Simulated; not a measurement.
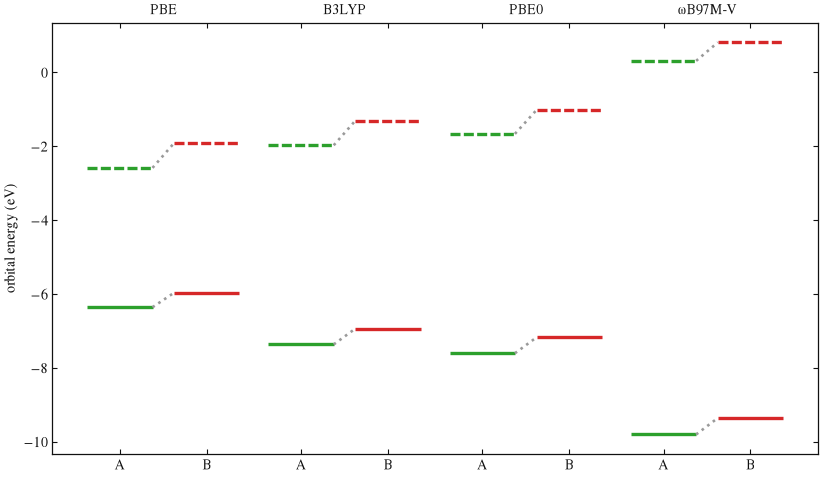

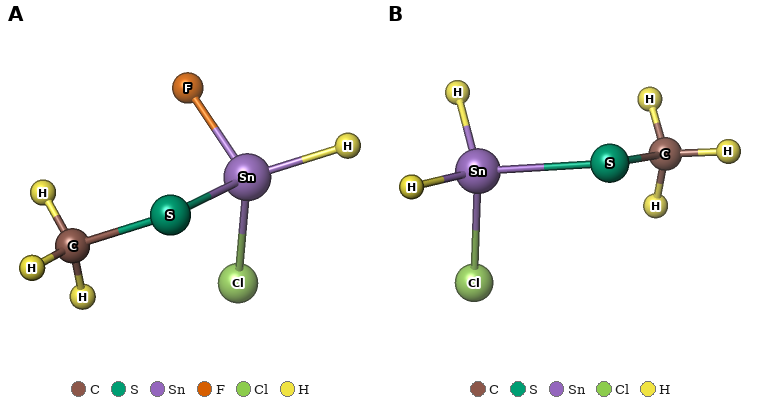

One change: A, CH₄ClFSSn (SMILES C[S][Sn@H]([F])[Cl]), becomes B, CH₅ClSSn (SMILES C[S][SnH2][Cl]). F on Sn is replaced by H. HOMO (solid) and LUMO (dashed) computed in def2-TZVPP at PBE0-D4/def2-TZVP geometries, both minima by their frequencies, gas phase. Empty levels above zero depend strongly on the basis.

What does the change do to HOMO and LUMO?

Answer. PBE: the HOMO rises by 0.40 eV, the LUMO rises by 0.68 eV, and the separation goes from 3.77 to 4.05 eV. B3LYP: the HOMO rises by 0.43 eV, the LUMO rises by 0.67 eV, and the separation goes from 5.39 to 5.63 eV. PBE0: the HOMO rises by 0.43 eV, the LUMO rises by 0.65 eV, and the separation goes from 5.94 to 6.16 eV. ωB97M-V: the HOMO rises by 0.45 eV, the LUMO rises by 0.50 eV, and the separation goes from 10.12 to 10.17 eV.

Do the functionals agree on the effect?

Answer. They agree on the direction for both levels; the HOMO shift lies between 0.40 and 0.45 eV and the LUMO shift between 0.50 and 0.68 eV, while the separations themselves differ by up to 6.3 eV between functionals.

Caveats: core potentials past krypton; spin-orbit coupling is left out, and with Sn it can shift these values; one conformer of each flexible molecule.
